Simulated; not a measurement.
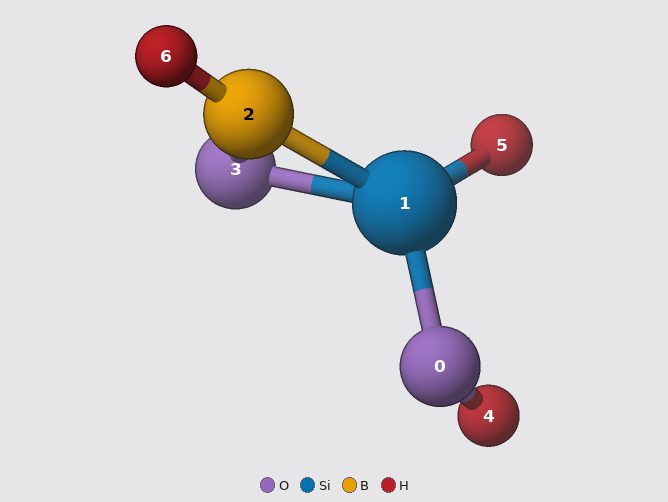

The picture shows the input geometry. Atoms are numbered from 0, in the order of the input.

The calculation was set up as follows.

```yaml
crystal:
  periodic: [false, false, false]
  atoms:
    - {symbol: O, position_ang: [-1.085199, 0.702115, -1.140083]}
    - {symbol: Si, position_ang: [-0.027352, 0.467843, 0.083407]}
    - {symbol: B, position_ang: [1.232462, -0.933245, 0.100657]}
    - {symbol: O, position_ang: [0.040658, -1.153520, 0.696645]}
    - {symbol: H, position_ang: [-1.932614, 1.100717, -0.933828]}
    - {symbol: H, position_ang: [-0.336337, 1.400338, 1.191966]}
    - {symbol: H, position_ang: [2.169482, -1.652247, -0.044463]}
basis:
  gaussian: {orbitals: def2-SVP}
hamiltonian: {xc: {name: PBE}}
md: {timestep: 1 fs, n_steps: 20, ensemble: nvt_nose_hoover, temperature: 300, initial_velocities: maxwell_boltzmann, seed: 507}
```

Command:

```sh
dft run in.yaml --threads 2 --pin off --events-out ev --progress --plain --max-ram 4352MiB
```

Result (its end):

```
mean field -12682.27950992 eV, -466.0651756317 hartree, gradient 1.7e-5 eV, S^2 0.000000; 1 other end points of the search recorded, 0 dependent functions left out
the calculation of the forces begins
reference -12682.27954268 eV, -466.0651768355 hartree; 19, 19 occupied and 56, 56 virtual orbitals, 810 factors
md step    20: t =    20.00 fs  T =   228.1 K  F+E_penalty+E_count = -12682.27950992 eV  E_kin = 0.147415 eV  conserved = -12682.13404270 eV  (28 SCF iters)
Total energy: -12682.27954268 eV, -466.0651768355 hartree
Atom 0 at    -1.120015     0.775024    -1.207229 Å, force    -1.535258    -0.231572     1.483819 eV/Å
Atom 1 at    -0.025988     0.485184     0.083091 Å, force    -0.148110    -0.279498    -1.202060 eV/Å
Atom 2 at     1.242773    -0.976150     0.105917 Å, force    -0.027942    -0.158430     0.170527 eV/Å
Atom 3 at     0.076912    -1.202287     0.755226 Å, force     0.088800    -0.044954    -0.267584 eV/Å
Atom 4 at    -2.098594     0.850884    -0.882322 Å, force     2.157351    -0.097198    -0.704561 eV/Å
Atom 5 at    -0.394954     1.305543     1.236458 Å, force    -0.145776     0.421517     0.516876 eV/Å
Atom 6 at     2.222689    -1.713857    -0.052117 Å, force    -0.389064     0.390135     0.002982 eV/Å
Dipole moment:    -0.233911     0.210588     0.094148 e Å
```

The run converged.

Timing: the calculation behind this (7 atoms in its input) took 20 s of wall time on 2 threads of Arm Neoverse V1. The host was shared, and the program was a development build.
